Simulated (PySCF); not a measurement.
**Run report: C3H7GeNO, NMR shielding calculation**

System: C3H7GeNO.
Method: GIAO PBE0/pcSseg-1 NMR shielding, non-relativistic, gas phase (PySCF 2.14.0).

The geometry comes from this level: GFN2-xTB. Figures and captions count atoms from 1; the log counts them from 0 in places.

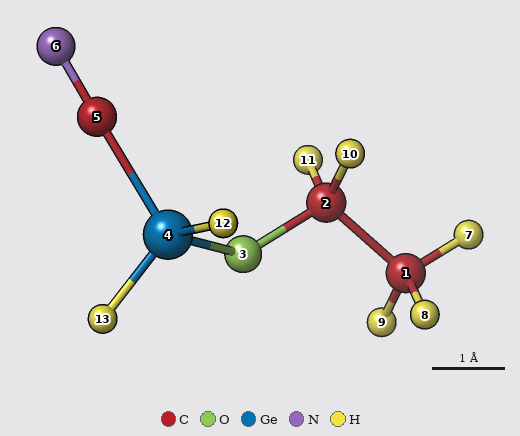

**Figure 1.** The structure (ball-and-stick view, seen at a tilt; atoms are numbered from 1 in the order of the input). Sticks mark near contacts. Bond lengths as drawn: C–C 1.52 Å, C–Ge 1.93 Å, C–H 1.09 to 1.10 Å, C–N 1.14 Å, C–O 1.42 Å, Ge–H 1.49 to 1.51 Å and Ge–O 1.73 Å.

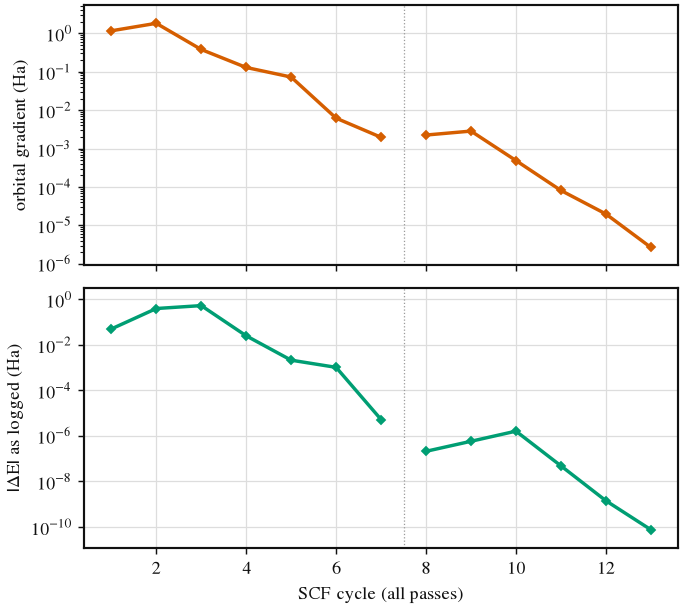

**Figure 2.** Convergence of the self-consistent field: orbital gradient and size of the energy change against the SCF cycle. The dotted line marks the change from a coarse to the final integration grid. The first 7 cycles use a coarse grid, the final grid takes over at cycle 8, and the field converges after 13 cycles in all.

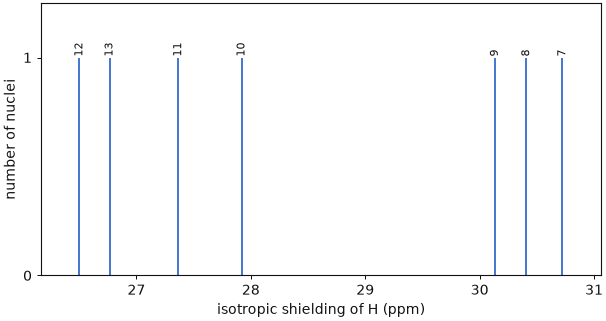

**Figure 3.** Isotropic shieldings of the hydrogen nuclei in this fixed geometry, labelled by atom number; shielding grows to the right, so chemical shift grows to the left. The least shielded is H12 (26.5 ppm), the most shielded H7 (30.7 ppm).

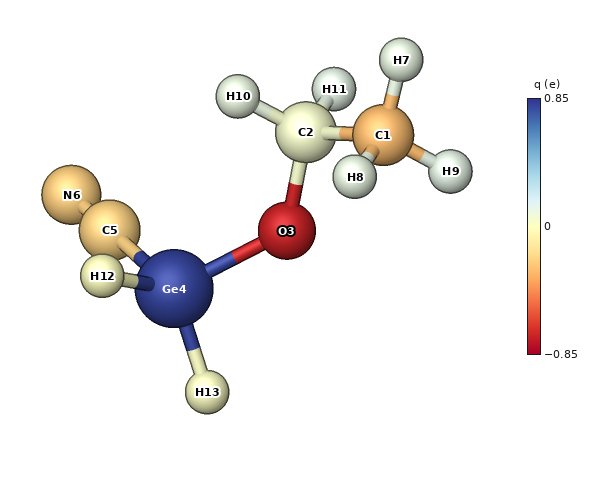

**Figure 4.** Mulliken charges, as the colour of each atom (ball-and-stick view, seen at a tilt; atoms are numbered from 1 in the order of the input; Mulliken charges depend strongly on the basis). By element: C −0.28 to +0.04, O −0.72, Ge +0.81, N −0.22 and H 0.00 to +0.12 e.

The input that produced these results follows, with the program's output.

The input:
```
{"job": {"kind": "nmr", "xc": "PBE0", "basis": "pcSseg-1", "pop": true}, "charge": 0, "multiplicity": 1}
C      2.191087    -0.262458     0.024537
C      0.867408     0.440119    -0.232363
O     -0.146148    -0.532116    -0.440828
Ge    -1.742187    -0.612125     0.226283
C     -2.843581     0.814382    -0.473555
N     -3.485756     1.670462    -0.879327
H      2.984108     0.471829     0.136037
H      2.126857    -0.860297     0.930656
H      2.426536    -0.920865    -0.807338
H      0.622781     1.094360     0.612621
H      0.936118     1.059114    -1.133734
H     -1.734478    -0.431015     1.726159
H     -2.207133    -1.930904    -0.290618
```

The first line tells a small driver script what to run in PySCF; the rest is the geometry in Å.

Launched with:
```bash
OMP_NUM_THREADS=1 python <driver script> task.json out
```

What the program printed:
```
coarse grid: 50560 points
cycle   1  E = -2324.5352186419  dE = -5.031e-02  |g| = 1.162e+00  |ddm| = 3.324e+00
cycle   2  E = -2324.1368217891  dE =  3.984e-01  |g| = 1.822e+00  |ddm| = 1.854e+00
cycle   3  E = -2324.6718086692  dE = -5.350e-01  |g| = 3.794e-01  |ddm| = 1.445e+00
cycle   4  E = -2324.6969701325  dE = -2.516e-02  |g| = 1.291e-01  |ddm| = 2.517e-01
cycle   5  E = -2324.6991079051  dE = -2.138e-03  |g| = 7.275e-02  |ddm| = 1.035e-01
cycle   6  E = -2324.7001430785  dE = -1.035e-03  |g| = 6.191e-03  |ddm| = 4.741e-02
cycle   7  E = -2324.7001483588  dE = -5.280e-06  |g| = 1.966e-03  |ddm| = 5.737e-03
final grid: 106472 points
cycle   8  E = -2324.7001668870  dE =  2.112e-07  |g| = 2.251e-03  |ddm| = 2.957e-03
cycle   9  E = -2324.7001663040  dE =  5.830e-07  |g| = 2.852e-03  |ddm| = 3.219e-03
cycle  10  E = -2324.7001679294  dE = -1.625e-06  |g| = 4.881e-04  |ddm| = 1.806e-03
cycle  11  E = -2324.7001679780  dE = -4.862e-08  |g| = 8.137e-05  |ddm| = 3.200e-04
cycle  12  E = -2324.7001679794  dE = -1.426e-09  |g| = 1.988e-05  |ddm| = 5.558e-05
cycle  13  E = -2324.7001679795  dE = -7.594e-11  |g| = 2.680e-06  |ddm| = 1.473e-05
converged SCF energy = -2324.7001679795

GIAO shielding tensors (ppm)
atom      isotropic    diamagn.    paramagn.     s11        s22        s33       span
  0 C      165.646     247.435     -81.789    146.735    164.420    185.784     39.049
  1 C      119.182     244.693    -125.511     86.436    102.592    168.517     82.081
  2 O      309.436     403.112     -93.676    275.037    304.856    348.417     73.380
  3 Ge    1430.111    2755.492   -1325.381   1274.996   1400.245   1615.090    340.094
  4 C       64.628     263.932    -199.304    -50.712    -45.959    290.555    341.266
  5 N      -91.821     337.615    -429.436   -295.291   -283.017    302.844    598.135
  6 H       30.723      28.464       2.259     26.750     27.557     37.861     11.111
  7 H       30.408      30.058       0.350     26.543     29.314     35.367      8.825
  8 H       30.133      29.309       0.824     26.479     28.375     35.545      9.066
  9 H       27.919      32.073      -4.153     22.311     28.738     32.709     10.397
 10 H       27.366      30.852      -3.486     21.949     27.494     32.655     10.706
 11 H       26.502      28.013      -1.511     19.863     22.294     37.348     17.485
 12 H       26.765      27.559      -0.794     19.748     22.125     38.423     18.675
```

Key numbers:

| quantity | value |
| --- | --- |
| outcome | converged |
| total energy | −2324.700168 hartree |
| HOMO | −8.41 eV |
| LUMO | −0.78 eV |
| dipole moment | 3.60 D |
| isotropic shielding, C | 64.6 to 165.6 ppm |
| isotropic shielding, O | 309.4 ppm |
| isotropic shielding, Ge | 1430.1 ppm |
| isotropic shielding, N | −91.8 ppm |
| isotropic shielding, H | 26.5 to 30.7 ppm |
| hardware | 1 CPU thread, shared host |
| wall time | 18 s |
| peak memory | 0.77 GiB |

Settings chosen away from the usual ones: PBE0/pcSseg-1. Spin–orbit coupling is left out, which matters for the heavy atoms.

Hardware used: one thread of Arm Neoverse V2. The machine was shared with other jobs.
